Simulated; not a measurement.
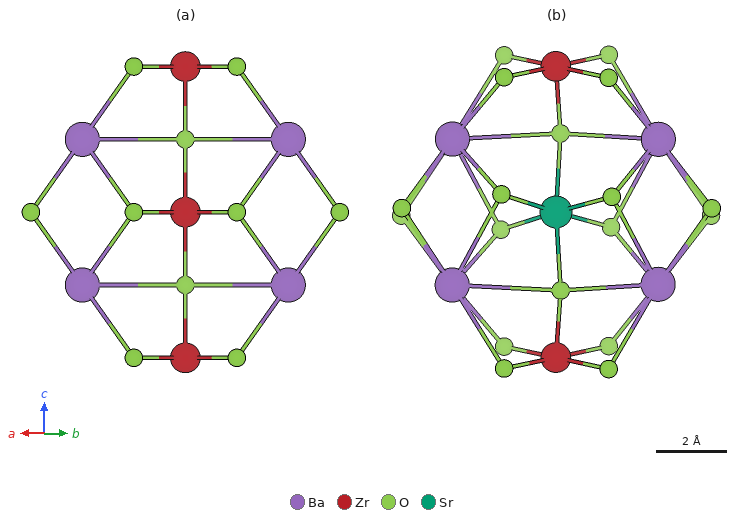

Left: perfect BaZrO3. Right: the same region with one point defect, after relaxing the atoms in a supercell of 40 sites. A ball-and-stick model of the atoms within 5.4 Å of one point, in a slice 3.4 Å thick across the line of sight, seen along [110].

Level of theory: DFT, PBEsol, PAW, plane waves. Set-up: plane-wave cutoff 420 eV; k-point mesh 1 × 1 × 1; mesh shifted by (0.25, 0.25, 0.25); collinear spin. Fermi-Dirac smearing of 0.01 eV. A uniform background neutralises the charged cell. The axes drawn are those of the host's conventional cell.

> What kind of defect was made?

A zirconium atom is replaced by strontium.

The charge state of the cell is −1.

> How does the lattice respond?

In the host the Zr atom has 6 O at 2.09 Å; the Sr atom ends with 6 O at 2.29 to 2.32 Å. Of the host's atoms, an oxygen atom moves furthest from its site, by 0.57 Å. The cell's net moment is 1.00 μB.

Limits of the set-up: the periodic images lie only 8.4 Å apart, so the values are limited by the cell's size; the cell is charged, on a uniform background, and energies carry no finite-size correction.

Time and hardware: a run of the PBEsol relaxation behind this (40 atoms in its input) took 11 s (wall time) on one NVIDIA GB200 GPU, with 8 threads of Arm Neoverse V2. The machine was shared, so the time is rough. The program was a development build.
